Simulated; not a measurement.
# MoW5: from a guess to a relaxed structure, part 3 of 4

Aim: relax a trial structure of MoW5 and see where it ends.

DFT PBE, scalar-relativistic, plane waves, PAW. The steps go on from the part before.

### 4 Spin check on a coarse mesh

input.yaml reads:

```yaml
crystal:
  lattice:
    - [2.7782162065, 0.0, 0.0]
    - [-1.3891081033, 2.4060058121, 0.0]
    - [0.0, 0.0, 14.7714697287]
  atoms:
    - { symbol: Mo, position: [0.0, 0.0, 0.0], spin: 1.0 }
    - { symbol: W, position: [0.3333333333, 0.6666666667, 0.8337406779] }
    - { symbol: W, position: [0.6666666667, 0.3333333333, 0.6670176035] }
    - { symbol: W, position: [0.0, 0.0, 0.5] }
    - { symbol: W, position: [0.3333333333, 0.6666666667, 0.3329823965] }
    - { symbol: W, position: [0.6666666667, 0.3333333333, 0.1662593221] }
basis:
  ecutwfc: 420
kpoints:
  mp_grid: { grid: [6, 6, 2] }
hamiltonian:
  xc: pbe
scf:
  occupations: { method: gaussian, width: 0.1 }
  lower_state_search: "off"
output:
  forces: true
  stress: true
  eigenvalues: true
  populations: true
magnetization:
  spin_polarized: true
```

Launch:

```sh
$ dft run input.yaml --threads 1 --pin off --max-ram 2560MiB --backend cpu --events-out ev --progress --plain --runs-dir out
```

What it wrote, cut to the lines that bear on the results:

```text
[...]
SCF converged after 16 iterations
Magnetization: -0.0000 μB (42.0000 up, 42.0000 down)
Absolute magnetization: 0.0000 μB (∫|ρ↑−ρ↓|, with the PAW one-centre terms)
Spin contamination: 0.0000 ħ² per cell (⟨S²⟩ above its minimum at these occupations)
[...]
       -0.000000       0.190979      -0.000000
       -0.000000      -0.000000      -0.340686
  P = ⅓ Tr σ = 0.0138 GPa (0.138 kbar)
--- Band table (eV; the first three rows and the last of 28) ---
[...]
--- Löwdin populations: 6 sites ---
  site symbol       q [e]    m [muB]
     0     Mo     14.0116    -0.0000
     1      W     13.8345    -0.0000
     2      W     13.8636     0.0000
     3      W     13.8614    -0.0000
     4      W     13.8636     0.0000
     5      W     13.8345    -0.0000
  spilling = 0.008701 (of n_electrons = 84.000000)
```

It took 25 s on 1 thread of AMD EPYC (Zen 3), shared host; peak memory 0.45 GiB.

By site:

| atom | Löwdin electrons |
| --- | --- |
| Mo1 | 14.01 |
| W2 | 13.83 |
| W3 | 13.86 |
| W4 | 13.86 |
| W5 | 13.86 |
| W6 | 13.83 |

The Löwdin counts miss 0.73 of the 84 electrons, which the atomic orbitals do not span, so they are no charges.

The same cell is solved with trial moments on Mo. The largest site moment that stays is 0.00 μB and the cell's total 0.00 μB. The workflow keeps spin only above 0.25 μB on a site, so the next run goes without spin.

### 5 Final relaxation

The end of the coarse run is made exact in the group found at a tolerance of 0.06 Å and reduced to its primitive cell.

Edit input.yaml of step 4 so:

```diff
@@ -6,3 +6,3 @@
   atoms:
-    - { symbol: Mo, position: [0.0, 0.0, 0.0], spin: 1.0 }
+    - { symbol: Mo, position: [0.0, 0.0, 0.0] }
     - { symbol: W, position: [0.3333333333, 0.6666666667, 0.8337406779] }
@@ -15,3 +15,3 @@
 kpoints:
-  mp_grid: { grid: [6, 6, 2] }
+  mp_grid: { grid: [18, 18, 4] }
 hamiltonian:
@@ -20,3 +20,2 @@
   occupations: { method: gaussian, width: 0.1 }
-  lower_state_search: "off"
 output:
@@ -25,4 +24,10 @@
   eigenvalues: true
-  populations: true
-magnetization:
-  spin_polarized: true
+  write_density: true
+  write_potential: true
+  elf: true
+  volumetric_format: npy
+relax:
+  adjacent_minimum: "off"
+  f_tol: 0.01
+  max_steps: 80
+  cell: { stress_tol: 0.05 }
```

Launch:

```sh
$ dft run input.yaml --threads 1 --pin off --max-ram 2560MiB --backend cpu --events-out ev --progress --plain --runs-dir out
```

What it wrote:

```text
Warning: RAYON_NUM_THREADS=1 ignored (pool sized by the plan → 1); use --threads N
[... 9 set-up lines as earlier in the session ...]
Crystal: 6 atoms, lattice volume = 98.738 Å³
Basis set: ecut = 420 eV, 1933 PW (Γ), exchange–correlation on 40×40×200 points (8 copies of the dense FFT grid, shifted against one another)
Bands: 51, of which v1, the nominal top of the filled ones, is band 42 counted from 1 (41 counted from 0)
[... 1 set-up line as earlier in the session ...]
Space group: P-3m1 (ITA 164), of the structure as read, at distance tolerance 4.6e-5 Å
k-points: 138 of 1296
[... 8 set-up lines as earlier in the session ...]
SCF iter   1: F=—  HF=-56877.447719 eV  |F-HF|=—  |Δ(HF+E_count)|=         —  Δρ=1.34e-2  dr2=4.80e0  ethr=1.77e-3  ⟨swp⟩=4.4  Hψ=25790  notcnv=0
preconditioner: auto → Kerker (q_TF=auto, 2.656 Å⁻¹)  [metal: Δε(μ)=0.005 eV  Ē_g=4.528 eV  σ=0.100 eV  W_gap=0.03  n_scr=30 (ndim 8)  ℏωp=22.4 eV  f_vac=0.000  D(μ)=5.37/eV (n_scr^D=68)]
SCF iter   2: F=—  HF=-56877.393556 eV  |F-HF|=—  |Δ(HF+E_count)|=   5.42e-2  Δρ=7.16e-3  dr2=1.52e0  ethr=1.77e-3  ⟨swp⟩=1.0  Hψ=8142  notcnv=0  defer=1
SCF iter   3: F=—  HF=-56877.367946 eV  |F-HF|=—  |Δ(HF+E_count)|=   2.56e-2  Δρ=8.41e-4  dr2=9.51e-3  ethr=1.77e-3  ⟨swp⟩=1.0  Hψ=6713  notcnv=0  defer=1
SCF iter   4: F=—  HF=-56877.367540 eV  |F-HF|=—  |Δ(HF+E_count)|=   4.07e-4  Δρ=2.00e-4  dr2=7.13e-5  ethr=1.13e-5  ⟨swp⟩=1.0  Hψ=6714  notcnv=0  defer=1
SCF iter   5: F=—  HF=-56877.367557 eV  |F-HF|=—  |Δ(HF+E_count)|=   1.72e-5  Δρ=5.43e-5  dr2=7.16e-6  ethr=8.49e-8  ⟨swp⟩=2.1  Hψ=9427  notcnv=0  defer=51
SCF iter   6: F=—  HF=-56877.367556 eV  |F-HF|=—  |Δ(HF+E_count)|=   4.91e-7  Δρ=1.13e-5  dr2=1.33e-7  ethr=8.52e-9  ⟨swp⟩=1.1  Hψ=6724  notcnv=0  defer=51
SCF iter   7: F=-56877.367556 eV  HF=-56877.367556 eV  |F-HF|=4.64e-9  |Δ(HF+E_count)|=   3.20e-8  Δρ=2.30e-6  dr2=7.86e-9  ethr=1.19e-10  ⟨swp⟩=13.6  Hψ=45640  notcnv=0
SCF 1 converged in 7 iterations: F = -56877.367556 eV  dr2 = 7.86e-9
relax step   1: F+E_penalty+E_count = -56877.36755629 eV  Δ(F+E_penalty+E_count) = +0.000e0 eV  max|allowed force component| = 3.587e-2 eV/Å  Δτ_max = 0.0000 Å  P = +0.141 GPa  Ω = 98.738 Å³  (7 SCF iters, dr2 threshold 1.00e-7 eV, accepted)
Crystal: 6 atoms, lattice volume = 98.029 Å³
Basis set: ecut = 420 eV, 1945 PW (Γ), exchange–correlation on 40×40×200 points (8 copies of the dense FFT grid, shifted against one another)
[... 2 set-up lines as earlier in the session ...]
iter 1 solved again at ethr=7.72e-5 eV; its pass at ethr=3.10e-3 eV (dr2=6.48e-2 eV) is discarded
SCF iter   1: F=—  HF=-56877.379673 eV  |F-HF|=—  |Δ(HF+E_count)|=         —  Δρ=6.42e-3  dr2=6.64e-2  ethr=7.72e-5  ⟨swp⟩=1.2  Hψ=33845  notcnv=0  defer=1
preconditioner: auto → Kerker (q_TF=auto, 2.659 Å⁻¹)  [metal: Δε(μ)=0.003 eV  Ē_g=4.558 eV  σ=0.100 eV  W_gap=0.02  n_scr=30 (ndim 8)  ℏωp=22.5 eV  f_vac=0.000  D(μ)=6.37/eV (n_scr^D=80)]
SCF iter   2: F=—  HF=-56877.372766 eV  |F-HF|=—  |Δ(HF+E_count)|=   6.91e-3  Δρ=3.62e-3  dr2=2.21e-2  ethr=7.72e-5  ⟨swp⟩=1.0  Hψ=7041  notcnv=0  defer=1
SCF iter   3: F=—  HF=-56877.369251 eV  |F-HF|=—  |Δ(HF+E_count)|=   3.51e-3  Δρ=3.94e-4  dr2=9.99e-5  ethr=2.63e-5  ⟨swp⟩=1.6  Hψ=7219  notcnv=0
SCF iter   4: F=—  HF=-56877.369282 eV  |F-HF|=—  |Δ(HF+E_count)|=   3.11e-5  Δρ=6.29e-5  dr2=1.70e-6  ethr=1.19e-7  ⟨swp⟩=2.3  Hψ=11109  notcnv=0
iter 5 did not close the SCF: its close was put off for the readings that it lacked (scf_convergence_deferred on its scf_iter line)
SCF iter   5: F=-56877.369283 eV  HF=-56877.369283 eV  |F-HF|=1.27e-8  |Δ(HF+E_count)|=   5.63e-7  Δρ=8.61e-6  dr2=5.85e-8  ethr=2.02e-9  ⟨swp⟩=2.5  Hψ=11160  notcnv=0
SCF iter   6: F=-56877.369283 eV  HF=-56877.369283 eV  |F-HF|=1.14e-9  |Δ(HF+E_count)|=   5.25e-9  Δρ=1.57e-6  dr2=2.75e-9  ethr=6.97e-11  ⟨swp⟩=9.4  Hψ=44011  notcnv=0
the search or the solves at the SCF's close seem to have found levels that the self-consistency loop had missed (the run counts 2). By its estimate they hold under 1e-12 electrons; where the run keeps them, the occupations were computed again with them
SCF 2 converged in 6 iterations: F = -56877.369283 eV  dr2 = 2.75e-9
relax step   2: F+E_penalty+E_count = -56877.36928276 eV  Δ(F+E_penalty+E_count) = -1.726e-3 eV  max|allowed force component| = 1.155e-1 eV/Å  Δτ_max = 0.0123 Å  P = +1.277 GPa  Ω = 98.029 Å³  energy of the carried Pulay correction = +2.744e-4 eV  (6 SCF iters, dr2 threshold 6.00e-7 eV, accepted)
Crystal: 6 atoms, lattice volume = 98.967 Å³
Basis set: ecut = 420 eV, 1969 PW (Γ), exchange–correlation on 40×40×200 points (8 copies of the dense FFT grid, shifted against one another)
iter 1 solved again at ethr=3.63e-5 eV; its pass at ethr=3.10e-3 eV (dr2=3.05e-2 eV) is discarded
SCF iter   1: F=—  HF=-56877.378507 eV  |F-HF|=—  |Δ(HF+E_count)|=         —  Δρ=2.68e-3  dr2=3.03e-2  ethr=3.63e-5  ⟨swp⟩=1.1  Hψ=31476  notcnv=0
preconditioner: auto → Kerker (q_TF=auto, 2.655 Å⁻¹)  [metal: Δε(μ)=0.001 eV  Ē_g=4.521 eV  σ=0.100 eV  W_gap=0.01  n_scr=30 (ndim 8)  ℏωp=22.4 eV  f_vac=0.000  D(μ)=6.01/eV (n_scr^D=68)]
SCF iter   2: F=—  HF=-56877.377125 eV  |F-HF|=—  |Δ(HF+E_count)|=   1.38e-3  Δρ=1.49e-3  dr2=9.79e-3  ethr=3.60e-5  ⟨swp⟩=1.0  Hψ=7038  notcnv=0
SCF iter   3: F=—  HF=-56877.376403 eV  |F-HF|=—  |Δ(HF+E_count)|=   7.22e-4  Δρ=1.68e-4  dr2=4.66e-5  ethr=1.17e-5  ⟨swp⟩=1.0  Hψ=7043  notcnv=0
SCF iter   4: F=—  HF=-56877.376408 eV  |F-HF|=—  |Δ(HF+E_count)|=   5.45e-6  Δρ=3.43e-5  dr2=1.62e-6  ethr=5.54e-8  ⟨swp⟩=2.0  Hψ=9498  notcnv=0
iter 5 did not close the SCF: its close was put off for the readings that it lacked (scf_convergence_deferred on its scf_iter line)
SCF iter   5: F=-56877.376408 eV  HF=-56877.376408 eV  |F-HF|=2.30e-8  |Δ(HF+E_count)|=   2.15e-7  Δρ=5.76e-6  dr2=4.44e-8  ethr=1.92e-9  ⟨swp⟩=2.0  Hψ=9528  notcnv=0
SCF iter   6: F=-56877.376408 eV  HF=-56877.376408 eV  |F-HF|=5.68e-10  |Δ(HF+E_count)|=   3.94e-9  Δρ=1.33e-6  dr2=1.71e-9  ethr=5.28e-11  ⟨swp⟩=8.4  Hψ=42489  notcnv=0
SCF 3 converged in 6 iterations: F = -56877.376408 eV  dr2 = 1.71e-9
relax step   3: F+E_penalty+E_count = -56877.37640804 eV  Δ(F+E_penalty+E_count) = -7.125e-3 eV  max|allowed force component| = 8.628e-2 eV/Å  Δτ_max = 0.0093 Å  P = -1.093 GPa  Ω = 98.967 Å³  energy of the carried Pulay correction = -8.796e-5 eV  (6 SCF iters, dr2 threshold 6.00e-7 eV, accepted)
[... 11 lines left out ...]
relax step   4: F+E_penalty+E_count = -56877.37902730 eV  Δ(F+E_penalty+E_count) = -2.619e-3 eV  max|allowed force component| = 6.140e-3 eV/Å  Δτ_max = 0.0068 Å  P = +0.022 GPa  Ω = 98.616 Å³  energy of the carried Pulay correction = +4.739e-5 eV  (6 SCF iters, dr2 threshold 6.00e-7 eV, accepted)
[... 12 lines left out ...]
relax step   5: F+E_penalty+E_count = -56877.37908044 eV  Δ(F+E_penalty+E_count) = -5.314e-5 eV  max|allowed force component| = 4.066e-4 eV/Å  Δτ_max = 0.0008 Å  P = -0.000 GPa  Ω = 98.613 Å³  energy of the carried Pulay correction = +4.846e-5 eV  (6 SCF iters, accepted)
[... 1 set-up line as earlier in the session ...]
iter 1 solved again at ethr=6.16e-9 eV; its pass at ethr=3.10e-3 eV (dr2=5.18e-6 eV) is discarded
SCF iter   1: F=—  HF=-56877.378992 eV  |F-HF|=—  |Δ(HF+E_count)|=         —  Δρ=6.67e-5  dr2=1.85e-7  ethr=6.16e-9  ⟨swp⟩=4.0  Hψ=46856  notcnv=0
preconditioner: auto → Kerker (q_TF=auto, 2.656 Å⁻¹)  [metal: Δε(μ)=0.004 eV  Ē_g=4.538 eV  σ=0.100 eV  W_gap=0.02  n_scr=30 (ndim 8)  ℏωp=22.4 eV  f_vac=0.000  D(μ)=5.92/eV (n_scr^D=68)]
SCF iter   2: F=—  HF=-56877.379017 eV  |F-HF|=—  |Δ(HF+E_count)|=   2.51e-5  Δρ=3.41e-5  dr2=4.87e-8  ethr=2.20e-10  ⟨swp⟩=2.0  Hψ=8785  notcnv=0
SCF iter   3: F=—  HF=-56877.379018 eV  |F-HF|=—  |Δ(HF+E_count)|=   1.53e-6  Δρ=8.98e-7  dr2=2.07e-10  ethr=5.80e-11  ⟨swp⟩=2.5  Hψ=12251  notcnv=0
iter 4 did not close the SCF: its close was put off for the readings that it lacked (scf_convergence_deferred on its scf_iter line)
SCF iter   4: F=-56877.379018 eV  HF=-56877.379018 eV  |F-HF|=7.28e-12  |Δ(HF+E_count)|=  1.02e-10  Δρ=1.48e-7  dr2=5.10e-12  ethr=1.00e-12  ⟨swp⟩=1.0  Hψ=7059  notcnv=0
iter 5 did not close the SCF: its close was put off for the readings that it lacked (scf_convergence_deferred on its scf_iter line)
SCF iter   5: F=-56877.379018 eV  HF=-56877.379018 eV  |F-HF|=7.28e-12  |Δ(HF+E_count)|=  7.28e-12  Δρ=1.80e-8  dr2=1.95e-13  ethr=1.00e-12  ⟨swp⟩=1.0  Hψ=7038  notcnv=0
iter 6 did not close the SCF: its close was put off for the readings that it lacked (scf_convergence_deferred on its scf_iter line)
SCF iter   6: F=-56877.379018 eV  HF=-56877.379018 eV  |F-HF|=1.46e-11  |Δ(HF+E_count)|=  1.46e-11  Δρ=3.63e-9  dr2=1.32e-14  ethr=1.00e-12  ⟨swp⟩=1.0  Hψ=7038  notcnv=0
iter 7 did not close the SCF: its close was put off for the readings that it lacked (scf_convergence_deferred on its scf_iter line)
SCF iter   7: F=-56877.379018 eV  HF=-56877.379018 eV  |F-HF|=2.18e-11  |Δ(HF+E_count)|=  2.91e-11  Δρ=6.29e-10  dr2=5.27e-16  ethr=1.00e-12  ⟨swp⟩=1.0  Hψ=7038  notcnv=0
SCF iter   8: F=-56877.379018 eV  HF=-56877.379018 eV  |F-HF|=7.28e-12  |Δ(HF+E_count)|=  2.18e-11  Δρ=1.96e-10  dr2=4.72e-17  ethr=1.00e-12  ⟨swp⟩=2.9  Hψ=18437  notcnv=0
SCF 6 converged in 8 iterations: F = -56877.379018 eV  dr2 = 4.72e-17
relax step   6: F+E_penalty+E_count = -56877.37901832 eV  Δ(F+E_penalty+E_count) = +6.212e-5 eV  max|allowed force component| = 4.092e-4 eV/Å  Δτ_max = 0.0000 Å  P = -0.001 GPa  Ω = 98.613 Å³  stress off target by 7.84e-3 GPa  SCF on the basis re-selected at this cell (its energy is not comparable with the rows above)  (8 SCF iters)
basis re-selected at this cell: Δ(F+E_penalty+E_count) = +6.212e-5 eV, ΔP = -0.001 GPa vs the last step (what re-selecting the basis moved, of the pressure what is left beyond the Pulay correction that the steps carried, after the strain that the cell walked since its last selection, with what the two solves' SCF thresholds leave and, on support functions, any second-order correction that the steps lacked; it is no measure of the basis error at this ecutwfc). This SCF's stress stands 7.84e-3 GPa from its target on what of the cell is left free (relax.cell.stress_tol is 5.00e-2 GPa) and its largest allowed force component is 4.09e-4 eV/Å (relax.f_tol is 1.00e-2 eV/Å): within both
SCF converged after 8 iterations
Free energy (F): -56877.379018 eV
Harris-Foulkes:  -56877.379018 eV  (|F-HF|=7.28e-12)
Internal energy: -56877.349427 eV  (E = F + TS)
E sigma→0 (E₀):  -56877.364223 eV
Entropy (-TS):   -0.029591 eV (-4.932 meV/atom)
Fermi energy:    21.033284 eV
--- Per-component energies (eV) ---
  E_band       = -532.260014
  E_kinetic    = 2685.344108
  E_local      = -3960.443036  (includes V_loc(G=0)·N_el)
  E_nonlocal   = 146.627098
  E_hartree    = 1391.856410
  E_xc         = -1515.414854
  E_vxc        = -1419.349632  (∫ρ·V_xc dr)
  E_paw        = -46013.328718  (= ΣΔE_a)
  E_vpaw       = -768.151122  (= ΣTr[D̂ρ^β])
  E_aug_tail   = -0.000251  (compensation charges beyond the density's cutoff)
  E_ewald      = -9611.990184
  E_smearing   = -0.029591  (= −TS)
  E_closure    = 0.000000  (closes the sum)
  Σ components = -56877.379018   (vs F -56877.379018, Δ=0.00e0)
--- Forces (eV/Å), atoms counted from 1 ---
  atom   1  Mo    -0.00000000    -0.00000000     0.00000000
  atom   2  W      0.00000000    -0.00000000    -0.00015511
  atom   3  W      0.00000000     0.00000000    -0.00040917
  atom   4  W      0.00000000     0.00000000     0.00000000
  atom   5  W      0.00000000    -0.00000000     0.00040917
  atom   6  W     -0.00000000     0.00000000     0.00015511
  max |Σ_I F_I| component: 1.45e-18 eV/Å
--- Stress (GPa, compression-positive) ---
        0.001922       0.000000      -0.000000
        0.000000       0.001922      -0.000000
       -0.000000      -0.000000      -0.007840
  P = ⅓ Tr σ = -0.0013 GPa (-0.013 kbar)
--- Band table (eV; the first three rows and the last of 138) ---
  k-point 0: bands = ["-52.6511", "-52.6300", "-52.6066", "-52.5848", "-52.5791", "-39.6856", "-17.3687", "-17.1865", "-16.9711", "-16.7063", "-16.5442", "-16.3435", "-16.3435", "-16.3181", "-16.3181", "-16.2874", "-16.2874", "-16.2611", "-16.2611", "-16.2507", "-16.2507", "-13.7550", "-13.1350", "-13.1350", "12.1790", "13.0445", "13.5666", "14.8418", "15.0822", "16.0260", "19.1740", "19.1848", "19.4859", "19.5874", "19.6252", "20.3716", "20.3716", "20.5968", "20.5968", "20.6889", "20.6889", "20.7136", "20.7136", "20.8773", "20.8773", "20.9360", "20.9360", "21.1191", "23.1706", "23.1706", "23.5857"]
  k-point 1: bands = ["-52.6511", "-52.6300", "-52.6066", "-52.5848", "-52.5791", "-39.6856", "-17.3664", "-17.1945", "-16.9593", "-16.7164", "-16.5401", "-16.3435", "-16.3435", "-16.3181", "-16.3181", "-16.2873", "-16.2873", "-16.2612", "-16.2612", "-16.2507", "-16.2507", "-13.7550", "-13.1350", "-13.1350", "12.2200", "12.8670", "13.8015", "14.6857", "15.1353", "16.0250", "19.0736", "19.1998", "19.3419", "19.5885", "20.0007", "20.3878", "20.3878", "20.5395", "20.5395", "20.7002", "20.7002", "20.7779", "20.7779", "20.8497", "20.8497", "20.9270", "20.9270", "20.9653", "23.1802", "23.1802", "23.5631"]
  k-point 2: bands = ["-52.6511", "-52.6300", "-52.6066", "-52.5848", "-52.5791", "-39.6856", "-17.3640", "-17.2021", "-16.9474", "-16.7267", "-16.5364", "-16.3435", "-16.3435", "-16.3182", "-16.3182", "-16.2872", "-16.2872", "-16.2613", "-16.2613", "-16.2506", "-16.2506", "-13.7550", "-13.1350", "-13.1350", "12.2752", "12.7240", "14.0505", "14.4886", "15.1666", "16.0241", "19.0496", "19.0799", "19.4577", "19.5080", "20.3999", "20.4157", "20.4157", "20.4863", "20.4863", "20.6683", "20.7219", "20.7219", "20.8088", "20.8088", "20.8486", "20.8486", "20.8990", "20.8990", "23.1898", "23.1898", "23.5549"]
  k-point 137: bands = ["-52.5172", "-52.5139", "-52.5139", "-52.4910", "-52.4910", "-39.4901", "-17.1619", "-17.1619", "-17.1613", "-17.1068", "-17.0885", "-17.0885", "-17.0191", "-17.0191", "-17.0066", "-16.9812", "-16.7113", "-16.7113", "-16.6902", "-16.6820", "-16.6820", "-13.9084", "-13.9084", "-13.5873", "17.5153", "17.5245", "17.5245", "17.6054", "17.6054", "17.6715", "18.3138", "18.3281", "18.3281", "18.4468", "18.4526", "18.4526", "19.6597", "19.6669", "19.6669", "19.7502", "19.7502", "19.7764", "22.0364", "22.0364", "22.1242", "22.1242", "22.1556", "22.1644", "24.5015", "24.9655", "24.9655"]
--- Relaxed structure (5 steps of the walk, 5 accepted, 1 SCFs on fresh bases) ---
  F+E_penalty+E_count = -56877.37901832 eV   max|allowed force component| = 4.092e-4 eV/Å   (the final SCF, on the basis selected at the relaxed cell)
  cell:  # Å, volume = 98.6128 Å³
    - [2.792302129678408, 2.9013844835402385e-11, -5.568407973366667e-19]
    - [-1.3961510648643307, 2.418204579328384, -6.676043559223914e-30]
    - [-2.9606612192954424e-18, -1.7093385520215248e-18, 14.604198308429782]
  atoms:
    - { symbol: Mo, position: [1.1764897567523426e-35, 1.0151764871844466e-34, 5.071180284142959e-70] }
    - { symbol: W, position: [0.33333333333333337, 0.6666666666666667, 0.8341104772885837] }
    - { symbol: W, position: [0.6666666666666667, 0.3333333333333333, 0.6671453406438305] }
    - { symbol: W, position: [1.925929944387236e-34, -2.407412430484045e-34, 0.49999999999999994] }
    - { symbol: W, position: [0.33333333333333337, 0.6666666666666667, 0.33285465935616937] }
    - { symbol: W, position: [0.6666666666666667, 0.3333333333333333, 0.16588952271141627] }
```

It took 7 min on 1 thread of AMD EPYC (Zen 3), shared host; peak memory 0.76 GiB.

The steps of the relaxation:

```csv
step,E - E(step 1) (eV/cell),largest force component (eV/Å),pressure (GPa),volume (Å³)
1,0.0000,0.0359,0.14,98.74
2,-0.0017,0.1155,1.28,98.03
3,-0.0089,0.0863,-1.09,98.97
4,-0.0115,0.0061,0.02,98.62
5,-0.0115,0.0004,0.00,98.61
6,-0.0115,0.0004,0.00,98.61
```

Step 1 is the start. Step 6 repeats the geometry before it on a plane-wave basis chosen anew for that cell, so its energy need not be comparable with the rows above.

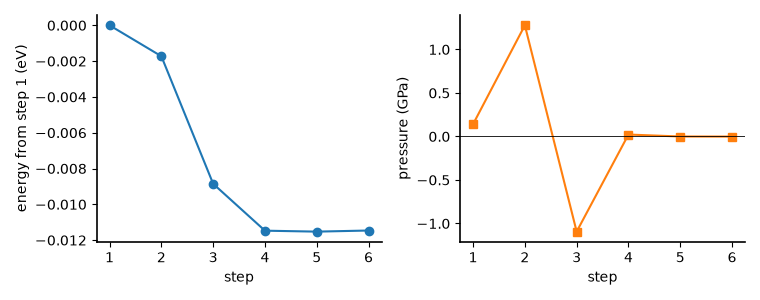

Energy and pressure along the relaxation.

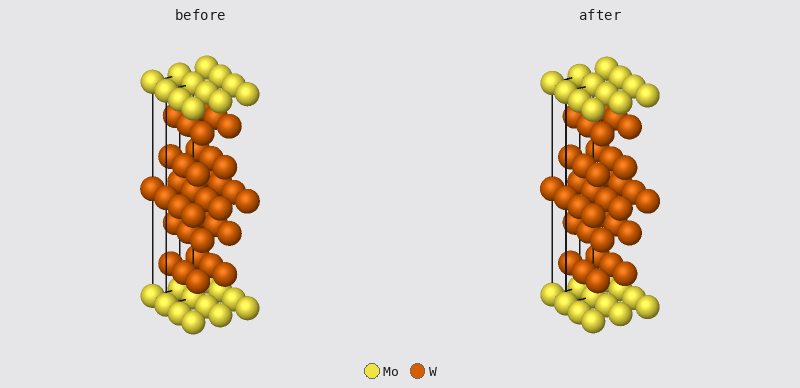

Before and after, at one scale.

|  | before | after | change |
| --- | --- | --- | --- |
| a (Å) | 2.778 | 2.792 | +0.5 % |
| b (Å) | 2.778 | 2.792 | +0.5 % |
| c (Å) | 14.771 | 14.604 | -1.1 % |
| volume (Å³/atom) | 16.46 | 16.44 | -0.1 % |
| shortest distance (Å) | 2.778 | 2.792 | +0.5 % |
| space group (0.01 Å) | P-3m1 | P-3m1 | same |

Forces and stress were held to the start's 12 operations: a distortion of lower symmetry was not tested.

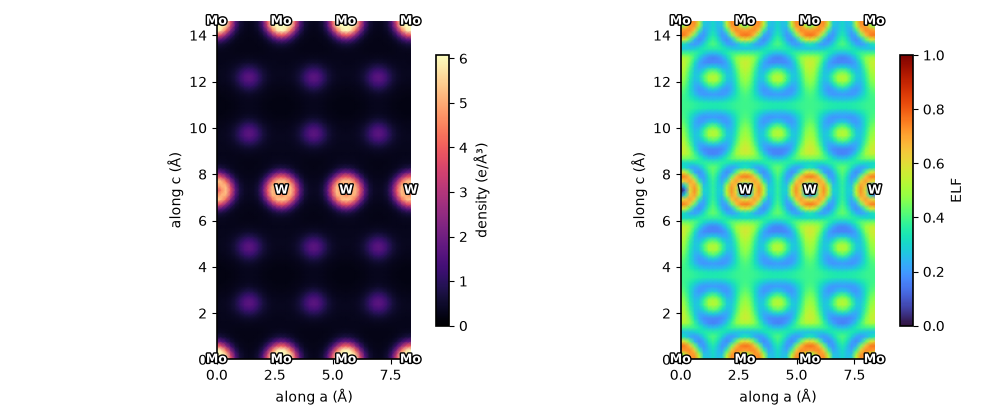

Density (left) and ELF (right) in a lattice plane of the grid's cell (edges 2.79 and 14.60 Å, at 0.000 of the third edge), which holds Mo and W. Only atoms in the plane are labelled. Both are smooth fields of the valence electrons: close to the nuclei they are not physical.

The highest ELF values outside the cores: 0.58 between the atoms, 1.7 Å from W.

(Continued in part 4 of 4.)
